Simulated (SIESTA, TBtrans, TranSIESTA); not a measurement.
# Green-function transport: K chain with one Li atom in line, part 3 of 4

How does K chain with one Li atom in line carry current as the voltage rises? The current runs along the third cell vector; the first and last atoms are layers of the leads.

SIESTA 5.4.2, TranSIESTA 5.4.2 and TBtrans 5.4.2; PBE, numerical atomic orbitals (SZP), PseudoDojo norm-conserving files converted to PSML; Green functions with half-infinite leads (the session's first sound run).

So far, transmission at the Fermi level: step 4 (T(E) at 0 V) 0.925; step 6 (bias 0.25 V) 0.916. Also open channels of the lead: step 4 1.000.

### Step 7. The open system under bias, bias 0.5 V

This step: PBE, numerical atomic orbitals (SZP), PseudoDojo norm-conserving files converted to PSML; open system by non-equilibrium Green functions (TranSIESTA 5.4.2).

The bias moves on to 0.5 V from the last converged density.

DEV.fdf

```
SystemLabel DEV
NumberOfAtoms 9
NumberOfSpecies 2
%block ChemicalSpeciesLabel
  1 19 K
  2 3 Li
%endblock ChemicalSpeciesLabel
LatticeConstant 1.0 Ang
%block LatticeVectors
  9.000000 0.000000 0.000000
  0.000000 9.000000 0.000000
  0.000000 0.000000 35.721200
%endblock LatticeVectors
AtomicCoordinatesFormat Ang
%block AtomicCoordinatesAndAtomicSpecies
  4.500000 4.500000 2.050000 1
  4.500000 4.500000 6.150000 1
  4.500000 4.500000 10.250000 1
  4.500000 4.500000 14.350000 1
  4.500000 4.500000 17.860600 2
  4.500000 4.500000 21.371200 1
  4.500000 4.500000 25.471200 1
  4.500000 4.500000 29.571200 1
  4.500000 4.500000 33.671200 1
%endblock AtomicCoordinatesAndAtomicSpecies
XC.Functional GGA
XC.Authors PBE
PAO.BasisSize SZP
PAO.EnergyShift 0.01 Ry
PAO.SplitNorm 0.15
Mesh.Cutoff 300 Ry
ElectronicTemperature 300 K
Spin non-polarized
MaxSCFIterations 120
SCF.MustConverge true
SCF.DM.Tolerance 0.002
SCF.H.Tolerance 0.03 eV
TS.SCF.DM.Tolerance 0.0001
TS.SCF.H.Tolerance 3.675e-04 Ry
SCF.Mixer.Method Pulay
SCF.Mixer.Weight 0.1
SCF.Mixer.History 4
WriteMullikenPop 1
PAO.Polarization.NonPerturbative true
%block kgrid.MonkhorstPack
  1 0 0 0.0
  0 1 0 0.0
  0 0 5 0.0
%endblock kgrid.MonkhorstPack
%block TS.Elecs
  Left
  Right
%endblock TS.Elecs
%block TS.Elec.Left
  HS ELEC.TSHS
  DM-init bulk
  chemical-potential Left
  semi-inf-direction -A3
  electrode-position 1
  bulk true
  Eta 0.0001 eV
  Out-of-core true
  tbt.Out-of-core false
%endblock TS.Elec.Left
%block TS.Elec.Right
  HS ELEC.TSHS
  DM-init bulk
  chemical-potential Right
  semi-inf-direction +A3
  electrode-position end -1
  bulk true
  Eta 0.0001 eV
  Out-of-core true
  tbt.Out-of-core false
%endblock TS.Elec.Right
%block TS.ChemPots
  Left
  Right
%endblock TS.ChemPots
%block TS.ChemPot.Left
  mu V/2
  contour.eq
    begin
      C-Left
      T-Left
    end
%endblock TS.ChemPot.Left
%block TS.Contour.C-Left
  part circle
  from -70.0 eV + V/2 to -10 kT + V/2
  points 40
  method g-legendre
%endblock TS.Contour.C-Left
%block TS.Contour.T-Left
  part tail
  from prev to inf
  points 10
  method g-fermi
%endblock TS.Contour.T-Left
%block TS.ChemPot.Right
  mu -V/2
  contour.eq
    begin
      C-Right
      T-Right
    end
%endblock TS.ChemPot.Right
%block TS.Contour.C-Right
  part circle
  from -70.0 eV - V/2 to -10 kT - V/2
  points 40
  method g-legendre
%endblock TS.Contour.C-Right
%block TS.Contour.T-Right
  part tail
  from prev to inf
  points 10
  method g-fermi
%endblock TS.Contour.T-Right
TS.Elecs.Neglect.Principal true
TS.Contours.Eq.Pole 2.5 eV
%block TS.Contours.nEq
  neq
%endblock TS.Contours.nEq
%block TS.Contour.nEq.neq
  part line
  from -|V|/2 - 5 kT to |V|/2 + 5 kT
  delta 0.02 eV
  method mid-rule
%endblock TS.Contour.nEq.neq
SaveElectrostaticPotential true
DM.UseSaveDM true
SolutionMethod transiesta
TS.Voltage 0.5 eV
TS.SCF.dQ.Converge false
TS.Contours.nEq.Eta 0.005 eV
```

Command:

```
OMP_NUM_THREADS=1 mpirun -n 4 siesta DEV.fdf > main.scf0.5.out
```

Log:

```text
[...]
initatomlists: Number of atoms, orbitals, and projectors:      9    69   152
siesta: k-grid: Number of k-points = 3
ts: Voltage                                         =    0.5000 Volts
Attempting to read DM, EDM from TSDE file... Succeeded...
InitMesh: MESH = 96 x 96 x 384 = 3538944
[...]
iscf     Eharris(eV)        E_KS(eV)     FreeEng(eV)     dDmax    Ef(eV) dHmax(eV)
[...]
ts-scf:    8    -8309.388291    -8309.390327    -8309.390327  0.000219 -2.325368  0.008544
ts-q:    38.766    17.738     0.213    17.738     0.262 -0.210E-01
[...]
ts-q:    38.766    17.738     0.213    17.738     0.262 -0.207E-01
ts-scf:   11    -8309.387457    -8309.387117    -8309.387117  0.000078 -2.325368  0.000598
[...]
SCF Convergence by DM+H criterion
max |DM_out - DM_in|         :     0.0000777334
max |H_out - H_in|      (eV) :     0.0005979481
     Q(TS) - Q(dev)          :    -0.0207467388
SCF cycle converged after 11 iterations
Total charge                  [Q]  :     74.97925
Excess charge                [dQ]  : -2.07467E-02
siesta:         Total =   -6726.418457
siesta:         Fermi =      -2.325368
dhscf: Vacuum level (max, mean) =    0.305520    0.002442 eV
Job completed
```

Run time: 14 s. Hardware: 4 MPI ranks of Arm Neoverse V2, shared host; peak memory 1.2 GiB.

Electrostatic, mean over the points within 1.5 Å of the atoms' projections. Table of potential energy less that at 0 V, bias 0.5 V by z:

```csv
z (Å),"potential energy less that at 0 V, bias 0.5 V (eV)"
0.0,0.250
2.5,0.213
5.0,0.172
7.5,0.103
10.0,0.0307
12.5,0.0747
15.0,-0.0383
17.5,-0.0434
20.0,0.0311
22.5,-0.101
25.0,-0.123
27.5,-0.181
30.0,-0.218
32.5,-0.218
35.0,-0.242
```

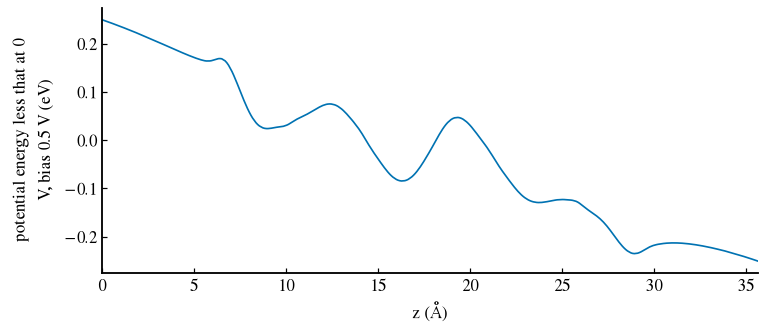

Potential energy less that at 0 V, bias 0.5 V, plotted against z.

The open region is not held to a fixed charge; it ends 0.021 electron under neutrality, which is small. Over a third of the bias falls in the electrode layers or within 2 Å of them; a longer scattering region was not tried.

### Step 8. Transmission and current under bias, bias 0.5 V

This step: PBE, numerical atomic orbitals (SZP), PseudoDojo norm-conserving files converted to PSML; open system by non-equilibrium Green functions (TBtrans 5.4.2).

TBT.fdf

```
TS.Voltage 0.5 eV
%block TBT.k
  1 0 0 0.0
  0 1 0 0.0
  0 0 1 0.0
%endblock TBT.k
%block TBT.Contour.line
  from -2.0125 eV to 2.0125 eV
  delta 0.025 eV
  method mid-rule
%endblock TBT.Contour.line
TBT.T.Bulk true
TBT.DOS.Gf true
TBT.T.Eig 3
TBT.Elecs.Eta 0.0001 eV
TBT.DOS.A true
TBT.Current.Orb true
%include DEV.fdf
```

Command:

```
OMP_NUM_THREADS=1 mpirun -n 4 tbtrans TBT.fdf > main.tbt0.5.out
```

Log:

```text
[set-up: chosen lines alone; mixer, timer, moment and ruler lines and repeats of a warning are left out throughout]
                           *  WELCOME TO TBtrans  *
reinit: Reading from file TBT.fdf
reinit: System Label: DEV
tbt: Number of transport k-points = 1
tbt: Electronic temperature (reference)             =  300.0000 K
tbt: Voltage                                        =    0.5000 Volts
tbt:           >> Electrodes <<
tbt: >> Left
tbt:   Chemical shift                               =    0.250000 eV
tbt:   Electronic temperature                       =  300.000000 K
[...]
tbt:   Chemical shift                               =   -0.250000 eV
tbt:   Electronic temperature                       =  300.000000 K
tbt:   Electrode self-energy imaginary Eta          =  0.1000E-03 eV
ts:              >> TBtrans contour <<
 Left principal cell is perfect!
 Right principal cell is perfect!
Region (5): [A]-device
  [ 3 -- 7 ]
  [ 1 -- 2 ]
  [ 3 -- 4 ]
  [ 8 -- 9 ]
  [ 6 -- 7 ]
Region (4): [TRI] device region
tbt: [memory] sum of electrode and sparse: 139.074 kB
tbt: Estimated file size of DEV.TBT.nc: 1.088 MB
[...]
Currents (ensure entire Fermi function window):
Left -> Right, V [V] / I [A]: 0.500000     V / 0.171217E-04 A
Left -> Right, V [V] / P [W]: 0.500000     V / -.419688E-05 W
```

The job ended after 0.64 s (4 MPI ranks; peak memory 0.2 GiB).

One spin; bias 0.5 V; set to 0 where a lead has no channel. The transmission by energy, zero at the mean Fermi level:

```csv
energy (eV),transmission
-2.0000,0
-1.7500,0
-1.5000,0
-1.2500,0
-1.0000,0
-0.7500,0
-0.5000,0
-0.2500,0.852
0.0000,0.877
0.2500,0.942
0.5000,0.990
0.7500,0.999
0.8250,1.000
1.0000,0.998
1.2500,0.999
1.5000,4.8e-4
1.7500,0.00109
1.8000,1.62
2.0000,0.912
```

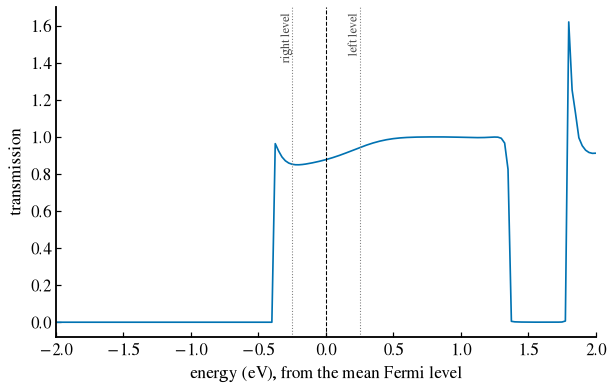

Transmission, plotted against energy.

The current is 34.2 μA for both spins, so I/V is 0.884 G0. TBtrans prints one spin, half of that.

### Step 9. Self-consistent junction under bias, bias 0.75 V

This step: PBE, numerical atomic orbitals (SZP), PseudoDojo norm-conserving files converted to PSML; open system by non-equilibrium Green functions (TranSIESTA 5.4.2).

The bias moves on to 0.75 V from the last converged density.

Changes to DEV.fdf since step 7:

```diff
@@ -133,3 +133,3 @@
 SolutionMethod transiesta
-TS.Voltage 0.5 eV
+TS.Voltage 0.75 eV
 TS.SCF.dQ.Converge false
```

Command:

```
OMP_NUM_THREADS=1 mpirun -n 4 siesta DEV.fdf > main.scf0.75.out
```

Log:

```text
[...]
initatomlists: Number of atoms, orbitals, and projectors:      9    69   152
siesta: k-grid: Number of k-points = 3
ts: Voltage                                         =    0.7500 Volts
Attempting to read DM, EDM from TSDE file... Succeeded...
InitMesh: MESH = 96 x 96 x 384 = 3538944
[...]
iscf     Eharris(eV)        E_KS(eV)     FreeEng(eV)     dDmax    Ef(eV) dHmax(eV)
[...]
ts-scf:   16    -8309.280599    -8309.280892    -8309.280892  0.000240 -2.325368  0.002883
ts-q:    38.768    17.738     0.155    17.738     0.253 -0.861E-01
[...]
ts-q:    38.767    17.738     0.155    17.738     0.253 -0.862E-01
ts-scf:   19    -8309.283774    -8309.283220    -8309.283220  0.000030 -2.325368  0.000461
[...]
SCF Convergence by DM+H criterion
max |DM_out - DM_in|         :     0.0000300162
max |H_out - H_in|      (eV) :     0.0004614671
     Q(TS) - Q(dev)          :    -0.0862116873
SCF cycle converged after 19 iterations
Total charge                  [Q]  :     74.91379
Excess charge                [dQ]  : -8.62117E-02
siesta:         Total =   -6726.314561
siesta:         Fermi =      -2.325368
dhscf: Vacuum level (max, mean) =    0.311959   -0.057996 eV
Job completed
```

Elapsed: 21 s, on 4 MPI ranks; peak memory 1.2 GiB.

Electrostatic, mean over the points within 1.5 Å of the atoms' projections. The potential energy less that at 0 V, bias 0.75 V by z:

```csv
z (Å),"potential energy less that at 0 V, bias 0.75 V (eV)"
0,0.374
2,0.303
4,0.210
6,0.125
8,-0.176
10,-0.166
12,0.0161
14,-0.00898
16,-0.207
18,-0.153
20,-0.0374
22,-0.180
24,-0.277
26,-0.286
28,-0.352
30,-0.324
32,-0.309
34,-0.334
```

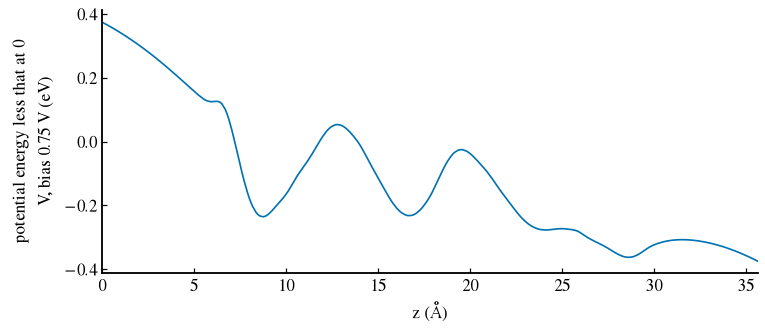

Potential energy less that at 0 V, bias 0.75 V, plotted against z.

The open region is not held to a fixed charge; it ends 0.086 electron under neutrality, which can shift levels. Over a third of the bias falls in the electrode layers or within 2 Å of them; a longer scattering region was not tried.

### Step 10. Transmission and current under bias, bias 0.75 V

This step: PBE, numerical atomic orbitals (SZP), PseudoDojo norm-conserving files converted to PSML; open system by non-equilibrium Green functions (TBtrans 5.4.2).

Changes to TBT.fdf since step 8:

```diff
@@ -1,2 +1,2 @@
-TS.Voltage 0.5 eV
+TS.Voltage 0.75 eV
 %block TBT.k
```

Command:

```
OMP_NUM_THREADS=1 mpirun -n 4 tbtrans TBT.fdf > main.tbt0.75.out
```

Log:

```text
[set-up: chosen lines alone; mixer, timer, moment and ruler lines and repeats of a warning are left out throughout]
                           *  WELCOME TO TBtrans  *
reinit: Reading from file TBT.fdf
reinit: System Label: DEV
tbt: Number of transport k-points = 1
tbt: Electronic temperature (reference)             =  300.0000 K
tbt: Voltage                                        =    0.7500 Volts
tbt:           >> Electrodes <<
tbt: >> Left
tbt:   Chemical shift                               =    0.375000 eV
tbt:   Electronic temperature                       =  300.000000 K
[...]
tbt:   Chemical shift                               =   -0.375000 eV
tbt:   Electronic temperature                       =  300.000000 K
tbt:   Electrode self-energy imaginary Eta          =  0.1000E-03 eV
ts:              >> TBtrans contour <<
 Left principal cell is perfect!
 Right principal cell is perfect!
Region (5): [A]-device
  [ 3 -- 7 ]
  [ 1 -- 2 ]
  [ 3 -- 4 ]
  [ 8 -- 9 ]
  [ 6 -- 7 ]
Region (4): [TRI] device region
tbt: [memory] sum of electrode and sparse: 139.074 kB
tbt: Estimated file size of DEV.TBT.nc: 1.088 MB
[...]
Currents (ensure entire Fermi function window):
Left -> Right, V [V] / I [A]: 0.750000     V / 0.194038E-04 A
Left -> Right, V [V] / P [W]: 0.750000     V / -.536253E-05 W
```

The job ended after 0.64 s (4 MPI ranks; peak memory 0.2 GiB).

One spin; bias 0.75 V; set to 0 where a lead has no channel. Transmission against energy, zero at the mean Fermi level:

```csv
energy (eV),transmission
-2.0000,0
-1.7500,0
-1.5000,0
-1.2500,0
-1.0000,0
-0.7500,0
-0.5000,0
-0.2500,0.370
0.0000,0.763
0.2500,0.965
0.5000,0.997
0.7500,0.995
0.9000,1.000
1.0000,0.997
1.2500,0.00547
1.5000,2.0e-4
1.7500,0.181
2.0000,0.486
```

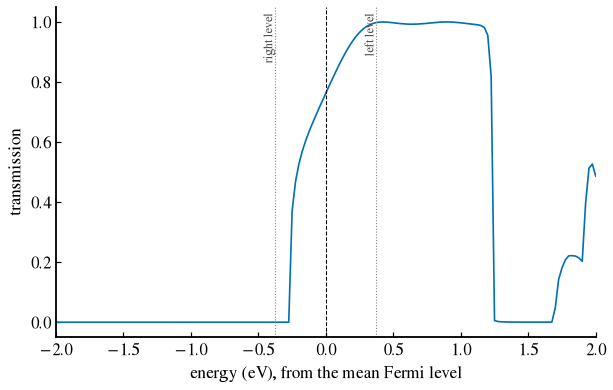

Transmission against energy.

The current is 38.8 μA for both spins, so I/V is 0.668 G0. TBtrans prints one spin, half of that.

### Step 11. The open system under bias, bias 1 V

This step: PBE, numerical atomic orbitals (SZP), PseudoDojo norm-conserving files converted to PSML; open system by non-equilibrium Green functions (TranSIESTA 5.4.2).

The bias moves on to 1 V from the last converged density.

Changes to DEV.fdf since step 9:

```diff
@@ -133,3 +133,3 @@
 SolutionMethod transiesta
-TS.Voltage 0.75 eV
+TS.Voltage 1.0 eV
 TS.SCF.dQ.Converge false
```

Command:

```
OMP_NUM_THREADS=1 mpirun -n 4 siesta DEV.fdf > main.scf1.out
```

Log:

```text
[...]
initatomlists: Number of atoms, orbitals, and projectors:      9    69   152
siesta: k-grid: Number of k-points = 3
ts: Voltage                                         =    1.0000 Volts
Attempting to read DM, EDM from TSDE file... Succeeded...
InitMesh: MESH = 96 x 96 x 384 = 3538944
[...]
iscf     Eharris(eV)        E_KS(eV)     FreeEng(eV)     dDmax    Ef(eV) dHmax(eV)
[...]
ts-scf:   12    -8309.098365    -8309.105226    -8309.105226  0.000303 -2.325368  0.003324
ts-q:    38.741    17.738     0.131    17.738     0.243 -0.146E+00
[...]
ts-q:    38.741    17.738     0.131    17.738     0.243 -0.147E+00
ts-scf:   15    -8309.108281    -8309.107573    -8309.107573  0.000084 -2.325368  0.001149
[...]
SCF Convergence by DM+H criterion
max |DM_out - DM_in|         :     0.0000841420
max |H_out - H_in|      (eV) :     0.0011493916
     Q(TS) - Q(dev)          :    -0.1466450151
SCF cycle converged after 15 iterations
Total charge                  [Q]  :     74.85335
Excess charge                [dQ]  : -1.46645E-01
siesta:         Total =   -6726.138914
siesta:         Fermi =      -2.325368
dhscf: Vacuum level (max, mean) =    0.437033   -0.134358 eV
Job completed
```

Run time: 18 s. Hardware: 4 MPI ranks; peak memory 1.2 GiB.

Electrostatic, mean over the points within 1.5 Å of the atoms' projections. Potential energy less that at 0 V, bias 1 V against z:

```csv
z (Å),"potential energy less that at 0 V, bias 1 V (eV)"
0,0.499
2,0.389
4,0.244
6,0.110
8,-0.356
10,-0.416
12,-0.175
14,-0.104
16,-0.303
18,-0.323
20,-0.148
22,-0.294
24,-0.415
26,-0.435
28,-0.497
30,-0.434
32,-0.406
34,-0.440
```

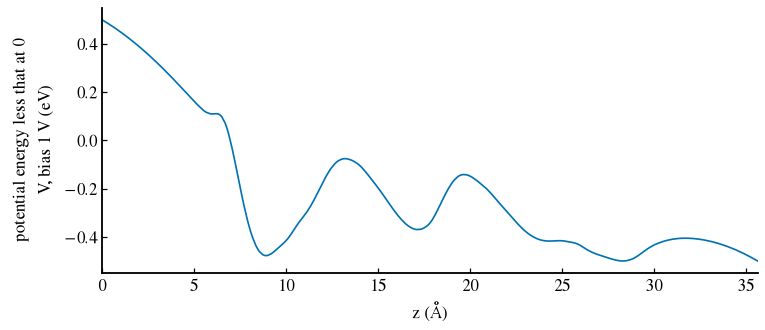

Potential energy less that at 0 V, bias 1 V against z.

The open region is not held to a fixed charge; it ends 0.15 electron under neutrality, which is much: levels can be shifted. Over a third of the bias falls in the electrode layers or within 2 Å of them; a longer scattering region was not tried.

### Step 12. Transmission and current under bias, bias 1 V

This step: PBE, numerical atomic orbitals (SZP), PseudoDojo norm-conserving files converted to PSML; open system by non-equilibrium Green functions (TBtrans 5.4.2).

Changes to TBT.fdf since step 10:

```diff
@@ -1,2 +1,2 @@
-TS.Voltage 0.75 eV
+TS.Voltage 1.0 eV
 %block TBT.k
```

Command:

```
OMP_NUM_THREADS=1 mpirun -n 4 tbtrans TBT.fdf > main.tbt1.out
```

Log:

```text
[set-up: chosen lines alone; mixer, timer, moment and ruler lines and repeats of a warning are left out throughout]
                           *  WELCOME TO TBtrans  *
reinit: Reading from file TBT.fdf
reinit: System Label: DEV
tbt: Number of transport k-points = 1
tbt: Electronic temperature (reference)             =  300.0000 K
tbt: Voltage                                        =    1.0000 Volts
tbt:           >> Electrodes <<
tbt: >> Left
tbt:   Chemical shift                               =    0.500000 eV
tbt:   Electronic temperature                       =  300.000000 K
[...]
tbt:   Chemical shift                               =   -0.500000 eV
tbt:   Electronic temperature                       =  300.000000 K
tbt:   Electrode self-energy imaginary Eta          =  0.1000E-03 eV
ts:              >> TBtrans contour <<
 Left principal cell is perfect!
 Right principal cell is perfect!
Region (5): [A]-device
  [ 3 -- 7 ]
  [ 1 -- 2 ]
  [ 3 -- 4 ]
  [ 8 -- 9 ]
  [ 6 -- 7 ]
Region (4): [TRI] device region
tbt: [memory] sum of electrode and sparse: 139.074 kB
tbt: Estimated file size of DEV.TBT.nc: 1.088 MB
[...]
Currents (ensure entire Fermi function window):
Left -> Right, V [V] / I [A]:  1.00000     V / 0.211680E-04 A
Left -> Right, V [V] / P [W]:  1.00000     V / -.602336E-05 W
```

Wall time 0.64 s (4 MPI ranks); peak memory 0.2 GiB.

One spin; bias 1 V; set to 0 where a lead has no channel. The transmission by energy, zero at the mean Fermi level:

```csv
energy (eV),transmission
-2.000,0
-1.800,0
-1.600,0
-1.400,0
-1.200,0
-1.000,0
-0.800,0
-0.600,0
-0.400,0
-0.200,0
0.000,0.741
0.200,0.975
0.400,0.974
0.600,0.980
0.775,0.994
0.800,0.994
1.000,0.973
1.200,8.8e-4
1.400,1.6e-4
1.600,0.135
1.800,0.255
1.825,0.257
2.000,0.216
```

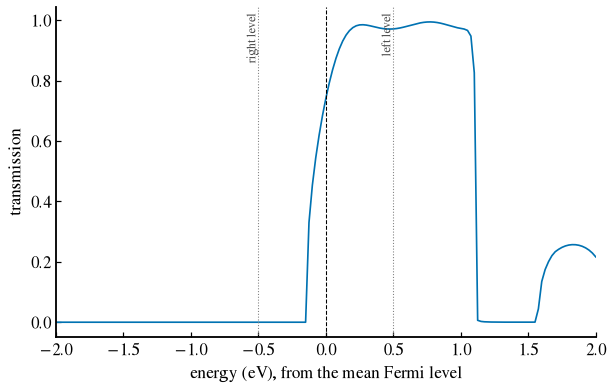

Transmission against energy.

The current is 42.3 μA for both spins, so I/V is 0.546 G0. TBtrans prints one spin, half of that.

### Step 13. Self-consistent junction under bias, bias 1.25 V

This step: PBE, numerical atomic orbitals (SZP), PseudoDojo norm-conserving files converted to PSML; open system by non-equilibrium Green functions (TranSIESTA 5.4.2).

The bias moves on to 1.25 V from the last converged density.

Changes to DEV.fdf since step 11:

```diff
@@ -133,3 +133,3 @@
 SolutionMethod transiesta
-TS.Voltage 1.0 eV
+TS.Voltage 1.25 eV
 TS.SCF.dQ.Converge false
```

Command:

```
OMP_NUM_THREADS=1 mpirun -n 4 siesta DEV.fdf > main.scf1.25.out
```

Log:

```text
[...]
initatomlists: Number of atoms, orbitals, and projectors:      9    69   152
siesta: k-grid: Number of k-points = 3
ts: Voltage                                         =    1.2500 Volts
Attempting to read DM, EDM from TSDE file... Succeeded...
InitMesh: MESH = 96 x 96 x 384 = 3538944
[...]
iscf     Eharris(eV)        E_KS(eV)     FreeEng(eV)     dDmax    Ef(eV) dHmax(eV)
[...]
ts-scf:   13    -8308.936717    -8308.942510    -8308.942510  0.000240 -2.325368  0.003244
ts-q:    38.711    17.738     0.112    17.738     0.235 -0.203E+00
[...]
ts-q:    38.711    17.738     0.112    17.738     0.235 -0.203E+00
ts-scf:   16    -8308.945156    -8308.944881    -8308.944881  0.000071 -2.325368  0.000899
[...]
SCF Convergence by DM+H criterion
max |DM_out - DM_in|         :     0.0000711484
max |H_out - H_in|      (eV) :     0.0008988772
     Q(TS) - Q(dev)          :    -0.2032860407
SCF cycle converged after 16 iterations
Total charge                  [Q]  :     74.79671
Excess charge                [dQ]  : -2.03286E-01
siesta:         Total =   -6725.976222
siesta:         Fermi =      -2.325368
dhscf: Vacuum level (max, mean) =    0.562138   -0.210544 eV
Job completed
```

Wall time 19 s (4 MPI ranks); peak memory 1.2 GiB.

Electrostatic, mean over the points within 1.5 Å of the atoms' projections. The potential energy less that at 0 V, bias 1.25 V by z:

```csv
z (Å),"potential energy less that at 0 V, bias 1.25 V (eV)"
0,0.624
2,0.477
4,0.280
6,0.0930
8,-0.515
10,-0.603
12,-0.360
14,-0.251
16,-0.388
18,-0.475
20,-0.285
22,-0.414
24,-0.550
26,-0.583
28,-0.631
30,-0.540
32,-0.502
34,-0.545
```

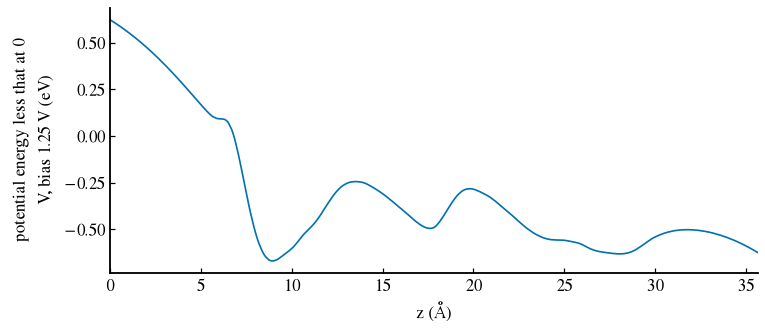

Potential energy less that at 0 V, bias 1.25 V, plotted against z.

The open region is not held to a fixed charge; it ends 0.20 electron under neutrality, which is much: levels can be shifted. Over a third of the bias falls in the electrode layers or within 2 Å of them; a longer scattering region was not tried.

(Part 3 of 4 ends here.)

[Logs are printed without paths, hosts, clocks, repeated set-up lines and the standing remarks that a program may print on its own settings, such as how far it seeks lower states.]

[Hosts, paths, dates, database ids (printed as entryN), source tags and the programs' standing remarks are cut or masked in the printed files.]

[The hand estimate by Mott's formula is printed only where it lies within 25 % of the full integral.]
